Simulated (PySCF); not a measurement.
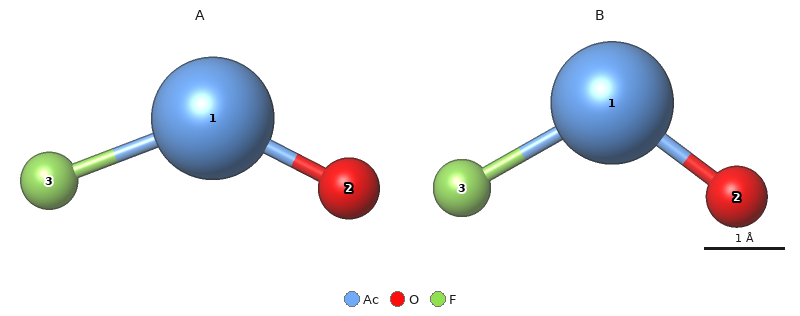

Two geometries of AcOF, drawn at one scale. One is the start of a relaxation, the other its converged end. The picture is a ball-and-stick view, seen face on.

Theory: PySCF 2.14.0, RKS PBE0, Ac Stuttgart RSC 1997 with ECP60, O def2-SVP, F def2-SVP; non-relativistic Hamiltonian with scalar-relativistic core potentials; density fitting. Settings: symmetry kept (Cs).

Which geometry has the lower energy?

Answer. Structure B is the relaxed one. Ac1 moves most after the best rigid fit: 0.20 Å. Largest moves by element: Ac 0.20 Å, O 0.19 Å, F 0.18 Å. Some distances before and after: Ac1–O2 1.931 → 1.966 Å, Ac1–F3 2.227 → 2.200 Å. Bond angles that change, for instance: O2–Ac1–F3 131.8° → 113.3°. After 6 geometry steps the energy has fallen by 2.96 kcal/mol. The largest force component goes from 1.1 to 0.01 eV/Å. Cost: 36 s on 2 threads of Arm Neoverse V1 (shared host), peak memory 0.66 GiB.
